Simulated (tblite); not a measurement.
```xyz
36
charge 0, multiplicity 1
N     3.1641    3.6895   -0.0037
Ga    1.5882    4.6277   -0.0004
N    -0.0002    3.6920   -0.0027
Ga   -0.0005    1.8469   -0.0005
N     1.5907    0.9191    0.0015
Ga    3.1852    1.8403   -0.0004
N    -1.5910    0.9185   -0.0026
Ga   -1.5995   -0.9228    0.0010
N    -0.0002   -1.8365    0.0001
Ga    1.5994   -0.9229   -0.0005
Ga   -1.5890    4.6275   -0.0010
N    -3.1650    3.6891    0.0006
Ga   -3.1855    1.8395   -0.0009
N     3.1975   -1.8454   -0.0024
Ga    0.0002   -3.6780    0.0010
N     1.6121   -4.5846    0.0057
Ga    3.2125   -3.6887    0.0012
N    -4.7772    0.8967    0.0005
Ga   -4.8010   -0.9373    0.0013
N    -3.1968   -1.8453    0.0049
N     4.7766    0.8975    0.0010
Ga    4.8013   -0.9367    0.0008
Ga   -3.2127   -3.6884    0.0000
N    -1.6123   -4.5842   -0.0017
H     4.0566    4.1741   -0.0002
H     1.5696    6.1824    0.0004
H    -1.5717    6.1818   -0.0012
H    -4.0577    4.1734    0.0015
H     1.5854   -5.5998   -0.0014
H     4.5678   -4.4514    0.0029
H    -5.6430    1.4277   -0.0002
H    -6.1385   -1.7297    0.0007
H     5.6427    1.4282   -0.0018
H     6.1389   -1.7285    0.0031
H    -4.5681   -4.4504   -0.0009
H    -1.5852   -5.5995   -0.0012
```

What structure does this define?

The molecule is Ga₁₂H₁₂N₁₂. The point group is D3h. All atoms lie on one plane.

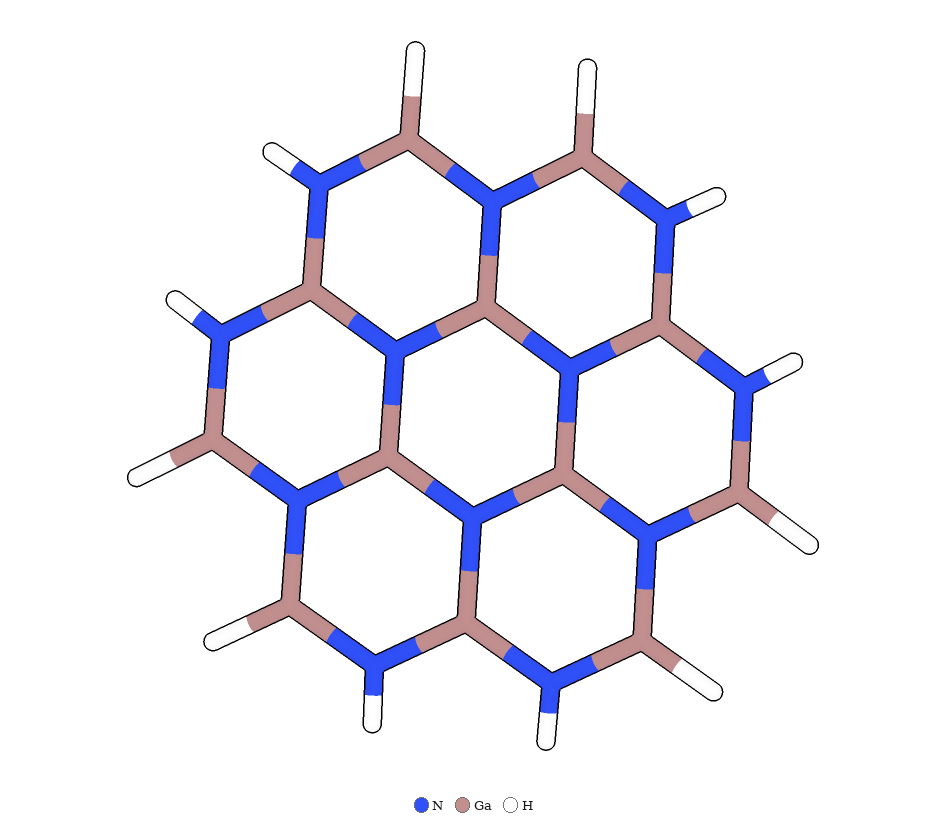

Source: calculation with tblite.

The GFN2-xTB harmonic vibrations run behind this (36 atoms in its input) needed 46 s (wall time) on 8 threads of Intel Xeon at 2.7 GHz, with a peak memory of 0.16 GiB. The host was shared with other jobs, which can slow a run.
